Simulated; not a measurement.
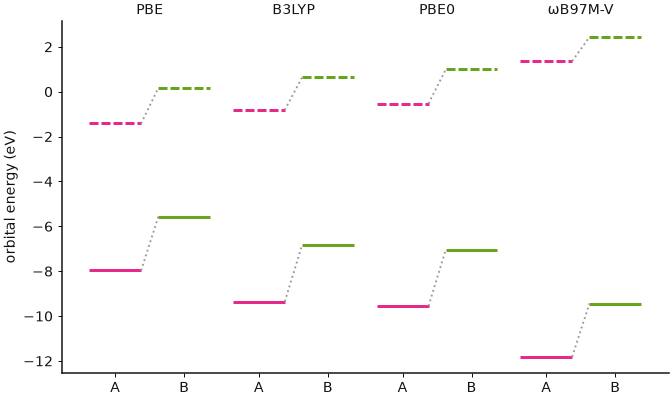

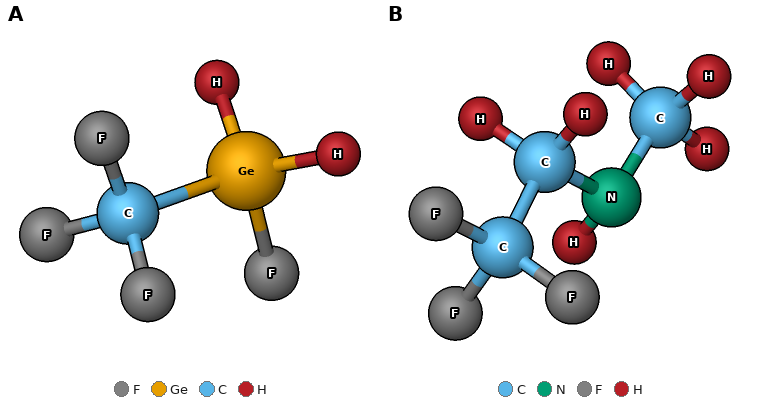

One change: A, CH₂F₄Ge (SMILES [F][GeH2][C](F)(F)F), becomes B, C₃H₆F₃N (SMILES CNCC(F)(F)F). GeH₂F (bound through Ge) on C is replaced by C₂H₆N (bound through C). HOMO (solid) and LUMO (dashed) computed in def2-TZVPP at PBE0-D4/def2-TZVP geometries, both minima by their frequencies, gas phase. Empty levels above zero depend strongly on the basis.

**What does the change do to HOMO and LUMO?**

PBE: the HOMO rises by 2.40 eV, the LUMO rises by 1.59 eV, and the separation goes from 6.55 to 5.73 eV. B3LYP: the HOMO rises by 2.52 eV, the LUMO rises by 1.45 eV, and the separation goes from 8.54 to 7.47 eV. PBE0: the HOMO rises by 2.50 eV, the LUMO rises by 1.52 eV, and the separation goes from 9.02 to 8.04 eV. ωB97M-V: the HOMO rises by 2.37 eV, the LUMO rises by 1.07 eV, and the separation goes from 13.18 to 11.88 eV.

**Do the functionals agree on the effect?**

They agree on the direction for both levels; the HOMO shift lies between 2.37 and 2.52 eV and the LUMO shift between 1.07 and 1.59 eV, while the separations themselves differ by up to 6.6 eV between functionals.

Caveats: one conformer of each flexible molecule.
